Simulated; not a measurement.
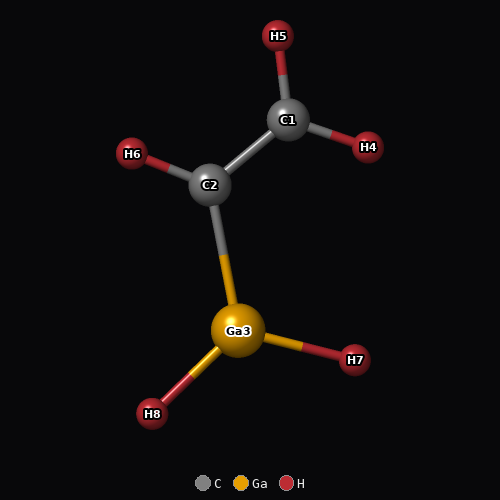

The system is C₂H₅Ga, SMILES C=[CH][GaH2]; the picture shows the reference structure. The first coordinate is: dihedral C1–C2–Ga3–H7; the second: dihedral H4–C1–C2–Ga3. Nothing is relaxed (all other coordinates rigid). The scan uses a 15 × 15 grid; 117 points were computed and 108 follow by symmetry. Points are written as (first, second). All energies are given in eV relative to the lowest grid point. Energies and slopes of some neighbouring points disagree (a jump in structure or state, or too coarse a mesh). The dihedral twists a double bond; near 90° a spin-restricted reference is unreliable. Theory: RKS SPW92 (LDA)/def2-TZVP.

Its coordinates:

```
atom    x (Å)    y (Å)    z (Å)
   C  -0.5332   1.0314  -0.7224
   C  -0.4352   0.3544   0.4231
  Ga   0.7297  -1.1786   0.5048
   H   0.0361   0.7305  -1.6132
   H  -1.1777   1.9140  -0.8397
   H  -1.0258   0.6975   1.2833
   H   1.4868  -1.5056  -0.8311
   H   0.9192  -2.0436   1.7952
```

The input of one point:

```yaml
crystal:
  periodic: [false, false, false]
  atoms:
    - { symbol: C, position_ang: [-0.533158, 1.031389, -0.722404] }
    - { symbol: C, position_ang: [-0.435177, 0.354425, 0.423068] }
    - { symbol: Ga, position_ang: [-1.463131, 0.939797, 1.944346] }
    - { symbol: H, position_ang: [0.036066, 0.730536, -1.613194] }
    - { symbol: H, position_ang: [-1.177655, 1.913963, -0.839682] }
    - { symbol: H, position_ang: [0.232148, -0.517376, 0.457745] }
    - { symbol: H, position_ang: [-2.568066, 2.008259, 1.624104] }
    - { symbol: H, position_ang: [-1.228868, 0.402744, 3.395475] }
basis:
  gaussian: { orbitals: def2-TZVP }
hamiltonian:
  xc: lda
output:
  forces: true
```

Range: dihedral C1–C2–Ga3–H7 from −180 to 156°; dihedral H4–C1–C2–Ga3 from −180 to 156°.

Q: What landscape does the calculation give?

A: The lowest grid point is at (−12°, −180°). Some other grid points that lie below all their computed neighbours, which need not make them true minima: (−180°, −180°) (0.025 eV higher); (−12°, 12°) (0.049 eV higher); (−180°, −12°) (0.09 eV higher). The highest grid point, (−108°, 84°), lies 3.47 eV above the lowest.

| dihedral H4–C1–C2–Ga3 ↓, dihedral C1–C2–Ga3–H7 → | −180 | −156 | −132 | −108 | −84 | −60 | −36 | −12 | 12 | 36 | 60 | 84 | 108 | 132 | 156 |
| --- | --- | --- | --- | --- | --- | --- | --- | --- | --- | --- | --- | --- | --- | --- | --- |
| 156 | 0.28 | 0.25 | 0.30 | 0.38 | 0.45 | 0.45 | 0.38 | 0.28 | 0.23 | 0.26 | 0.35 | 0.45 | 0.50 | 0.46 | 0.36 |
| 132 | 1.00 | 0.94 | 0.97 | 1.09 | 1.21 | 1.25 | 1.17 | 1.04 | 0.95 | 0.96 | 1.07 | 1.22 | 1.32 | 1.28 | 1.15 |
| 108 | 2.11 | 2.03 | 2.10 | 2.27 | 2.47 | 2.53 | 2.38 | 2.18 | 2.07 | 2.09 | 2.25 | 2.48 | 2.64 | 2.55 | 2.32 |
| 84 | 2.71 | 2.93 | 3.27 | 3.47 | 3.27 | 2.98 | 2.77 | 2.70 | 2.80 | 3.05 | 3.30 | 3.27 | 3.01 | 2.78 | 2.67 |
| 60 | 1.52 | 1.69 | 1.87 | 1.92 | 1.80 | 1.61 | 1.48 | 1.47 | 1.57 | 1.73 | 1.84 | 1.78 | 1.63 | 1.48 | 1.44 |
| 36 | 0.58 | 0.70 | 0.81 | 0.84 | 0.77 | 0.65 | 0.55 | 0.53 | 0.60 | 0.72 | 0.79 | 0.77 | 0.67 | 0.57 | 0.53 |
| 12 | 0.09 | 0.14 | 0.22 | 0.28 | 0.26 | 0.18 | 0.10 | 0.05 | 0.08 | 0.16 | 0.23 | 0.26 | 0.22 | 0.14 | 0.09 |
| −12 | 0.09 | 0.09 | 0.14 | 0.22 | 0.26 | 0.23 | 0.16 | 0.08 | 0.05 | 0.10 | 0.18 | 0.26 | 0.28 | 0.22 | 0.14 |
| −36 | 0.58 | 0.53 | 0.57 | 0.67 | 0.77 | 0.79 | 0.72 | 0.60 | 0.53 | 0.55 | 0.65 | 0.77 | 0.84 | 0.81 | 0.70 |
| −60 | 1.52 | 1.44 | 1.48 | 1.63 | 1.78 | 1.84 | 1.73 | 1.57 | 1.47 | 1.48 | 1.61 | 1.80 | 1.92 | 1.87 | 1.69 |
| −84 | 2.71 | 2.67 | 2.78 | 3.01 | 3.27 | 3.30 | 3.05 | 2.80 | 2.70 | 2.77 | 2.98 | 3.27 | 3.47 | 3.27 | 2.93 |
| −108 | 2.11 | 2.32 | 2.55 | 2.64 | 2.48 | 2.25 | 2.09 | 2.07 | 2.18 | 2.38 | 2.53 | 2.47 | 2.27 | 2.10 | 2.03 |
| −132 | 1.00 | 1.15 | 1.28 | 1.32 | 1.22 | 1.07 | 0.96 | 0.95 | 1.04 | 1.17 | 1.25 | 1.21 | 1.09 | 0.97 | 0.94 |
| −156 | 0.28 | 0.36 | 0.46 | 0.50 | 0.45 | 0.35 | 0.26 | 0.23 | 0.28 | 0.38 | 0.45 | 0.45 | 0.38 | 0.30 | 0.25 |
| −180 | 0.02 | 0.05 | 0.12 | 0.18 | 0.19 | 0.15 | 0.06 | 0.00 | 0.00 | 0.06 | 0.15 | 0.19 | 0.18 | 0.12 | 0.05 |

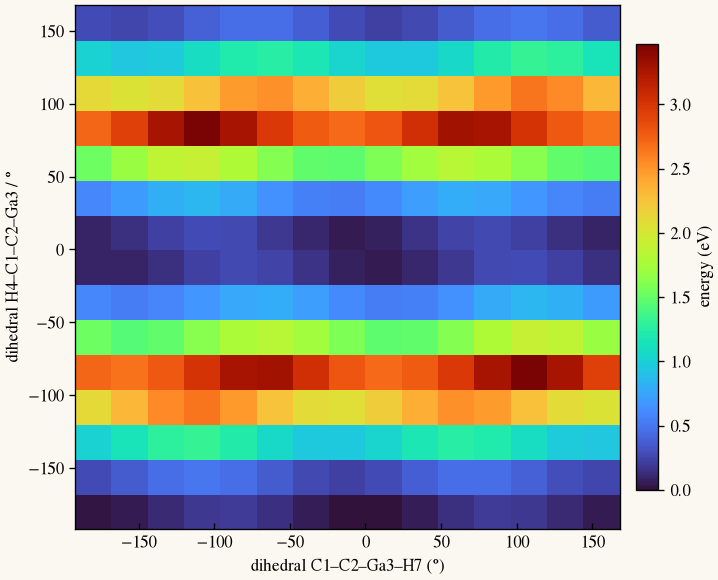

Drawn: one coloured cell a grid point.

Time for the 117 points that were run: 4.9 min on 1 thread of Arm Neoverse V2, on a shared host.
